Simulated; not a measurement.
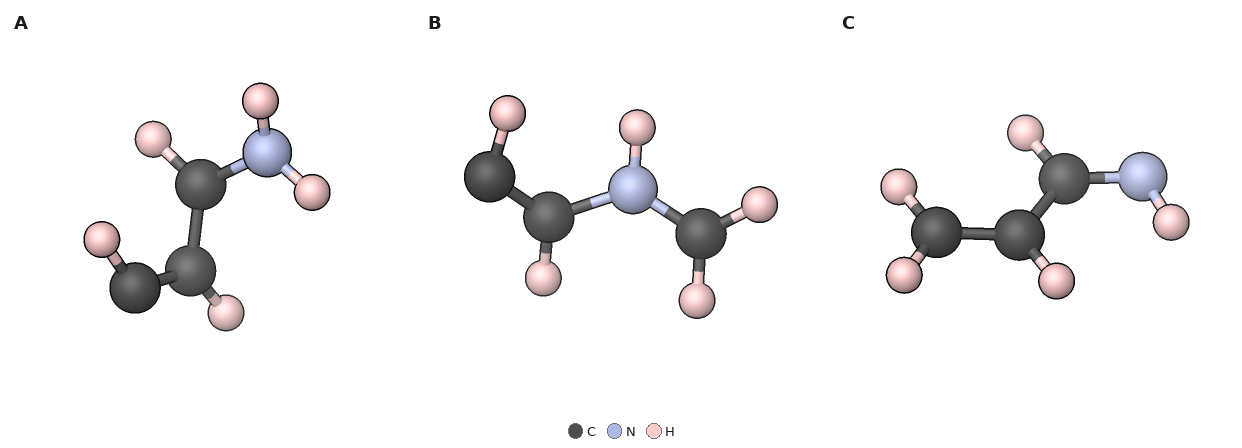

3 stationary structures of one formula. Geometries: PBE-D4/def2-SVP. Electronic energies: PBE-D4/def2-SVP, without zero-point energy. No frequency run is at hand to confirm each as a minimum. Each is one conformer, not always the lowest.

Which structure is the most stable?

Answer. C is lowest; A lies 2.431 eV above it, B lies 2.983 eV above it.

Run times: 3 timed runs behind this (inputs of 9 atoms) needed 14 to 36 s of wall time each, on 2 threads of Intel Xeon Platinum 8259CL. The hosts were shared, so the times are rough. The program was a development build.
